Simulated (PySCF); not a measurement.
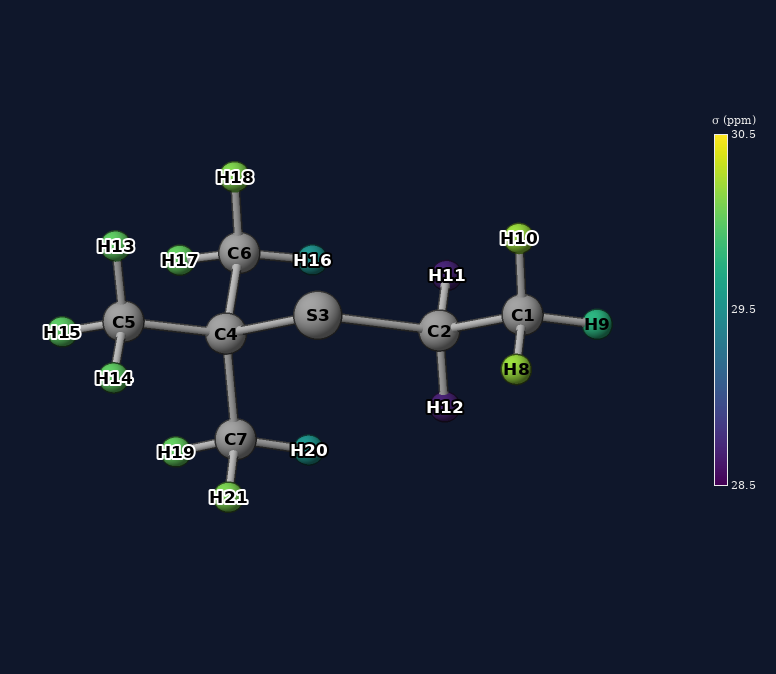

Atoms are coloured by their isotropic NMR shieldings (H only, the others grey). Computed geometry: PBE0-D3(BJ)/def2-SVP optimisation. No frequency run is at hand to confirm it as a minimum. Level of theory: GIAO PBE0/pcSseg-1 NMR shielding, non-relativistic, IEF-PCM dichloromethane (PySCF 2.14.0).

Question: Which H atom is the most shielded (lowest chemical shift)?

Answer: H8, H10 (30.19 ppm).

Question: Which H atom is the least shielded (highest chemical shift)?

Answer: H11, H12 (28.69 to 28.70 ppm).

Question: How wide is the range of H shifts?

Answer: 1.50 ppm.

List the isotropic NMR shieldings of the H atoms.

```tsv
atom	σ (ppm)
H8	30.19
H9	29.78
H10	30.19
H11	28.70
H12	28.69
H13	30.00
H14	30.00
H15	29.99
H16	29.50
H17	30.02
H18	30.12
H19	30.02
H20	29.53
H21	30.10
```

Run time: the PBE0/pcSseg-1 NMR shielding run behind this (21 atoms in its input) needed 35 s on one thread of Arm Neoverse V1, with a peak memory of 1.1 GiB. The host was shared, so the time is rough.
